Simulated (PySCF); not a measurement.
**Si3H6: one change and its effect**

System: Si3H6.
Method of run A: RKS SPW92 (LDA)/def2-TZVPP, density fitting (PySCF 2.14.0).

The geometry comes from this level: PBE0-D4/def2-TZVP. Text and figures count atoms from 1; the logs count them from 0 in places.

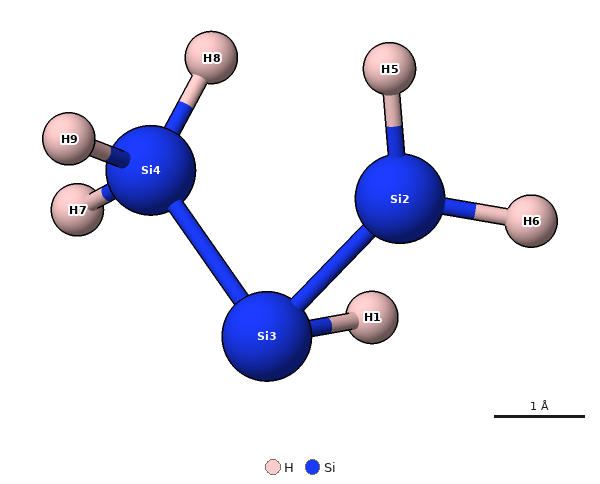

**Figure 1.** The structure as given in the input (ball-and-stick view, seen at a tilt; atoms are numbered from 1 in the order of the input). Bond lengths as drawn: H–Si 1.49 to 1.57 Å and Si–Si 2.20 to 2.38 Å.

The input, run A:
```python
import json, numpy as np
from pyscf import gto, scf, dft, mp, cc
EV, BOHR = 27.211386245988, 0.529177210903
mol = gto.M(atom="""
H -0.983654 -1.203442 -1.144805
Si -1.106155 -0.813986 0.870033
Si -1.271986 0.334592 -1.004872
Si 0.976425 0.961137 -0.526101
H -0.257491 -0.646239 2.093822
H -1.801612 -2.121098 1.059385
H 1.694598 1.130428 -1.820933
H 1.832440 0.075327 0.316359
H 0.917534 2.283280 0.157113
""", basis="def2-tzvpp", charge=0, spin=0, max_memory=7225, verbose=0)
def mean_field(mol, dm=None):
    mf = dft.RKS(mol, xc="slater,pw").density_fit()
    mf.conv_tol = 1e-9; mf.grids.level = 4
    mf.kernel(dm0=dm)
    if not mf.converged: mf = mf.newton().run(mf.mo_coeff, mf.mo_occ)
    assert mf.converged
    return mf
def d4(mol):
    return 0.0, np.zeros((9, 3))
def energy_and_gradient(mol, dm=None):
    mf = mean_field(mol, dm); e, g = d4(mol)
    return mf, (mf.e_tot + e) * EV, (mf.nuc_grad_method().kernel()[:9] + g) * EV / BOHR
out = {}
mf = mean_field(mol); e = d4(mol)[0]
out.update(energy=(mf.e_tot + e) * EV, converged=True, dispersion=e * EV)
out['s2'] = mf.spin_square()[0]; out['nelec'] = mol.nelec
print(f"Total energy {out['energy']:.6f} eV, <S^2> {out['s2']:.4f}")
json.dump(out, open("out.json", "w"), default=float)
```

Command:
```bash
OMP_NUM_THREADS=4 python run.py
```

Hardware: 4 threads of Oxide Virtual Turin-like, 27 GiB of memory available, shared host.

Output (run A):
```
Total energy -23633.075020 eV, <S^2> 0.0000
```

The input of run B differs as follows (lines with − go, lines with + come):
```diff
-    mf = dft.RKS(mol, xc="slater,pw").density_fit()
+    mf = dft.RKS(mol, xc="wb97m-v").density_fit()
```

What does this change do to the results?

The total energies belong to different methods, so their difference says nothing on which is more stable or more accurate. The functional changes from slater,pw to wb97m-v. On the same kind of shared host run B took about 35 times as long.

Output (run B):
```
Total energy -23726.701725 eV, <S^2> 0.0000
```

The two runs side by side:

| quantity | run A | run B |
| --- | --- | --- |
| outcome | converged | converged |
| total energy (hartree) | −868.499488 | −871.940206 |
| basis functions | 210 | 210 |
| wall time (shared host) | 7.6 s | 4.4 min |
